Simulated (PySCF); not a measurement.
**C2H6AlF3S: geometry relaxation**

System: C2H6AlF3S.
Method: PBE0-D3(BJ)/def2-SVPD geometry optimisation, gas phase (PySCF 2.14.0).

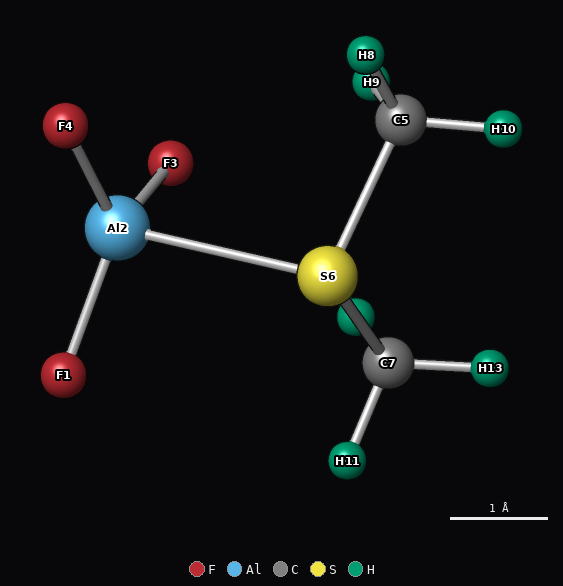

*The input geometry (ball-and-stick view, seen at a tilt; atoms are numbered from 1 in the order of the input). Sticks mark near contacts.*

Input
```
{"job": {"xc": "PBE0", "basis": "def2-SVPD", "d3": "d3bj", "grid": 2, "kind": "geom", "shake": 0.01}, "charge": 0, "multiplicity": 1, "parts": [{"atoms": "0-3", "charge": 0, "multiplicity": 1}, {"atoms": "4-12", "charge": 0, "multiplicity": 1}]}
F     -1.279071    -1.215840    -0.059317
Al     0.167705    -0.479286    -0.251937
F      0.466910     0.181722    -1.745478
F      0.992505     0.188878     1.034952
C      3.016222    -1.658150    -1.185760
S      1.520925    -2.477010    -0.559425
C      0.765732    -2.986974    -2.124086
H      3.544767    -1.233059    -0.315313
H      2.755406    -0.847701    -1.844030
H      3.649037    -2.391773    -1.649470
H     -0.182619    -3.488293    -1.862417
H      0.555341    -2.116174    -2.737497
H      1.392783    -3.665321    -2.643869
```

The first line tells a small driver script what to run in PySCF; the rest is the geometry in Å.

Command:
```bash
OMP_NUM_THREADS=1 python <driver script> task.json out
```

Log
```
step   0  E = -1019.14721237  max force = 0.023997
step   1  E = -1019.15154616  max force = 0.003850
step   2  E = -1019.15163494  max force = 0.001143
step   3  E = -1019.15165869  max force = 0.000828
step   4  E = -1019.15166772  max force = 0.000635
step   5  E = -1019.15167853  max force = 0.000456
step   6  E = -1019.15168444  max force = 0.000329
optimisation converged
```

Trajectory as extended XYZ (Å, eV, eV/Å), 7 frames, from step=0 to step=6
```
13
Properties=species:S:1:pos:R:3:forces:R:3 step=0 energy=-27732.40821
F    -1.2791   -1.2158   -0.0593   -1.2302  -0.3925   0.2006
Al    0.1677   -0.4793   -0.2519    1.2203  -0.3228   0.2491
F     0.4669    0.1817   -1.7455    0.0353   0.4000  -0.5930
F     0.9925    0.1889    1.0350    0.0123   0.2318   0.2054
C     3.0162   -1.6582   -1.1858   -0.1349   0.0995   1.2340
S     1.5209   -2.4770   -0.5594    0.0936   0.2350  -0.2197
C     0.7657   -2.9870   -2.1241   -1.0883   0.3964   0.9117
H     3.5448   -1.2331   -0.3153   -0.1415  -0.1288  -0.0873
H     2.7554   -0.8477   -1.8440   -0.2244   0.4452  -0.5900
H     3.6490   -2.3918   -1.6495    0.4470  -0.5144  -0.4533
H    -0.1826   -3.4883   -1.8624    0.1843   0.1190  -0.0725
H     0.5553   -2.1162   -2.7375   -0.0714   0.3457  -0.2134
H     1.3928   -3.6653   -2.6439    0.8979  -0.9142  -0.5715
13
Properties=species:S:1:pos:R:3:forces:R:3 step=1 energy=-27732.52614
F    -1.3545   -1.1953    0.0903    0.1610   0.0523  -0.0019
Al    0.1735   -0.5285   -0.1423   -0.1193   0.0335  -0.1007
F     0.4009    0.2202   -1.6441   -0.0190  -0.0545   0.1458
F     0.9812    0.1696    1.1538   -0.0185  -0.0396  -0.0669
C     2.9646   -1.6641   -1.1951    0.0017  -0.0152  -0.1980
S     1.4721   -2.4801   -0.5820   -0.0082  -0.0091   0.0317
C     0.6727   -2.9701   -2.1288    0.1239   0.0434  -0.1067
H     3.4737   -1.2305   -0.3291    0.0283   0.0366   0.0903
H     2.6948   -0.8681   -1.9037   -0.0051  -0.0377   0.0525
H     3.6166   -2.4075   -1.6739   -0.0422   0.0163   0.0435
H    -0.2841   -3.4318   -1.8677   -0.0860  -0.0239   0.0518
H     0.5018   -2.0895   -2.7620   -0.0015   0.0031   0.0288
H     1.3085   -3.7008   -2.6451   -0.0151  -0.0052   0.0298
13
Properties=species:S:1:pos:R:3:forces:R:3 step=2 energy=-27732.52855
F    -1.3446   -1.2021    0.1064    0.0562   0.0290  -0.0091
Al    0.1730   -0.5286   -0.1468   -0.0455  -0.0002  -0.0454
F     0.3945    0.2169   -1.6467   -0.0241  -0.0174   0.0588
F     0.9920    0.1698    1.1394    0.0047  -0.0045  -0.0145
C     2.9635   -1.6646   -1.1979    0.0245   0.0112  -0.0178
S     1.4718   -2.4792   -0.5827   -0.0021  -0.0155   0.0262
C     0.6732   -2.9674   -2.1298    0.0102  -0.0049  -0.0308
H     3.4703   -1.2289   -0.3276   -0.0029   0.0016  -0.0063
H     2.6921   -0.8706   -1.9055   -0.0021  -0.0003   0.0086
H     3.6138   -2.4104   -1.6715   -0.0017   0.0007   0.0115
H    -0.2892   -3.4210   -1.8630   -0.0023   0.0099   0.0007
H     0.5080   -2.0854   -2.7620   -0.0016  -0.0013   0.0063
H     1.3035   -3.7051   -2.6419   -0.0132  -0.0084   0.0118
13
Properties=species:S:1:pos:R:3:forces:R:3 step=3 energy=-27732.52920
F    -1.3390   -1.2011    0.1197   -0.0167  -0.0083   0.0060
Al    0.1732   -0.5281   -0.1482   -0.0088  -0.0044  -0.0107
F     0.3744    0.2160   -1.6482    0.0028   0.0052  -0.0090
F     1.0039    0.1744    1.1271    0.0178   0.0050   0.0100
C     2.9660   -1.6658   -1.1990    0.0038   0.0097   0.0426
S     1.4726   -2.4794   -0.5832    0.0043  -0.0050   0.0023
C     0.6728   -2.9676   -2.1306   -0.0159  -0.0076   0.0105
H     3.4706   -1.2281   -0.3279   -0.0083  -0.0046  -0.0202
H     2.6947   -0.8729   -1.9069    0.0005   0.0089  -0.0139
H     3.6167   -2.4131   -1.6681    0.0091  -0.0044  -0.0069
H    -0.2949   -3.4097   -1.8614    0.0126   0.0139  -0.0083
H     0.5157   -2.0862   -2.7652    0.0026  -0.0012  -0.0048
H     1.2951   -3.7150   -2.6376   -0.0038  -0.0074   0.0024
13
Properties=species:S:1:pos:R:3:forces:R:3 step=4 energy=-27732.52944
F    -1.3366   -1.2020    0.1300   -0.0327  -0.0093   0.0034
Al    0.1722   -0.5276   -0.1501    0.0128  -0.0097   0.0111
F     0.3663    0.2140   -1.6513    0.0014   0.0108  -0.0247
F     1.0124    0.1763    1.1185    0.0122   0.0075   0.0118
C     2.9664   -1.6652   -1.1986   -0.0090   0.0027   0.0276
S     1.4722   -2.4788   -0.5830    0.0098  -0.0002  -0.0115
C     0.6724   -2.9685   -2.1305   -0.0051  -0.0019   0.0153
H     3.4688   -1.2247   -0.3282   -0.0033   0.0000  -0.0063
H     2.6957   -0.8740   -1.9090    0.0011   0.0016  -0.0103
H     3.6190   -2.4130   -1.6645    0.0052  -0.0018  -0.0069
H    -0.2996   -3.4003   -1.8615    0.0022   0.0065  -0.0031
H     0.5236   -2.0888   -2.7695    0.0063  -0.0014  -0.0057
H     1.2890   -3.7242   -2.6320   -0.0007  -0.0049  -0.0006
13
Properties=species:S:1:pos:R:3:forces:R:3 step=5 energy=-27732.52974
F    -1.3369   -1.2007    0.1414   -0.0228  -0.0056   0.0021
Al    0.1703   -0.5271   -0.1516    0.0164  -0.0068   0.0234
F     0.3532    0.2117   -1.6555    0.0048   0.0071  -0.0233
F     1.0224    0.1792    1.1088   -0.0009   0.0014   0.0029
C     2.9662   -1.6638   -1.1976   -0.0125  -0.0009   0.0017
S     1.4720   -2.4781   -0.5826    0.0080   0.0058  -0.0178
C     0.6742   -2.9710   -2.1300    0.0032   0.0008   0.0117
H     3.4650   -1.2176   -0.3286    0.0022   0.0040   0.0056
H     2.6959   -0.8765   -1.9131    0.0014  -0.0050  -0.0012
H     3.6223   -2.4118   -1.6590   -0.0009   0.0021  -0.0009
H    -0.3054   -3.3859   -1.8626   -0.0061   0.0001   0.0002
H     0.5406   -2.0950   -2.7775    0.0063  -0.0016  -0.0033
H     1.2819   -3.7401   -2.6217    0.0010  -0.0015  -0.0009
13
Properties=species:S:1:pos:R:3:forces:R:3 step=6 energy=-27732.52990
F    -1.3393   -1.2000    0.1447   -0.0027   0.0021  -0.0015
Al    0.1684   -0.5274   -0.1524    0.0075  -0.0036   0.0169
F     0.3488    0.2101   -1.6580    0.0023   0.0002  -0.0080
F     1.0248    0.1794    1.1053   -0.0083  -0.0020  -0.0032
C     2.9653   -1.6612   -1.1966   -0.0062  -0.0008  -0.0116
S     1.4720   -2.4773   -0.5825    0.0035   0.0044  -0.0106
C     0.6766   -2.9737   -2.1297    0.0054   0.0002   0.0036
H     3.4610   -1.2102   -0.3283    0.0017   0.0032   0.0069
H     2.6946   -0.8776   -1.9160   -0.0001  -0.0039   0.0034
H     3.6245   -2.4088   -1.6544   -0.0018   0.0020   0.0034
H    -0.3082   -3.3773   -1.8644   -0.0054  -0.0009   0.0016
H     0.5542   -2.1009   -2.7838    0.0034  -0.0007  -0.0010
H     1.2791   -3.7518   -2.6137    0.0007  -0.0002   0.0002
```

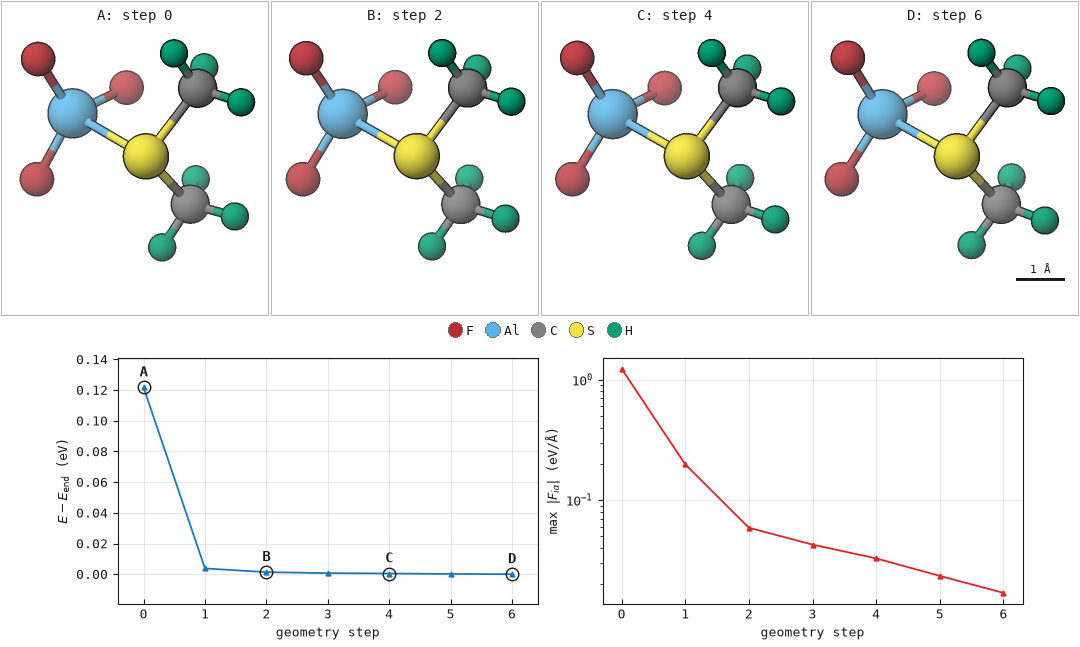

*Frames of the relaxation (ball-and-stick view, seen at a tilt) above the curves, on which the letters mark them (steps are counted from 0).*

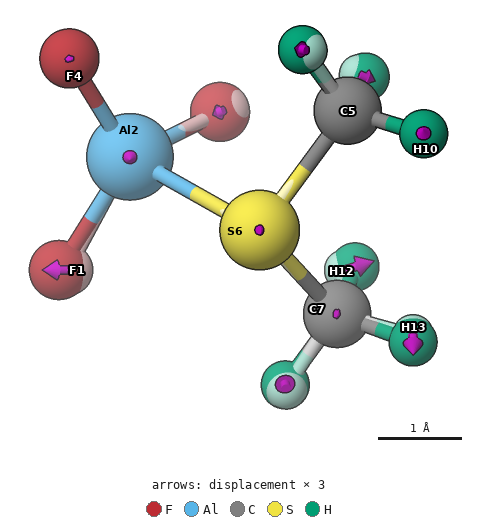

*Start (faint) and end (solid) with the displacements as pink arrows, magnified 3 times (ball-and-stick view, seen at a tilt). The two geometries are laid on each other by the best rigid fit.*

The largest move after the best rigid fit is that of H12, 0.13 Å. Largest moves by element: H 0.13 Å, F 0.11 Å, Al 0.06 Å, S 0.03 Å, C 0.03 Å. Distances before and after: Al2–S6 2.432 → 2.385 Å, F1–Al2 1.635 → 1.677 Å, C7–H13 1.060 → 1.097 Å, Al2–F3 1.660 → 1.686 Å. Among the angles that change: F1–Al2–S6 97.9° → 101.3°, F4–Al2–S6 98.7° → 101.6°, F1–Al2–F4 121.8° → 119.7°. The energy falls by 0.122 eV in 6 geometry steps. The largest force component goes from 1.2 to 0.017 eV/Å. (Atoms are counted from 1 in the order of the input.)

Results in brief

| quantity | value |
| --- | --- |
| outcome | converged |
| total energy | −1019.151684 hartree |
| dipole moment | 6.11 D |
| point group | Cs |
| hardware | 1 CPU thread, shared host |
| wall time | 3.7 min |
| peak memory | 0.97 GiB |

Hardware: one thread of Arm Neoverse N1. The machine was shared with other jobs.
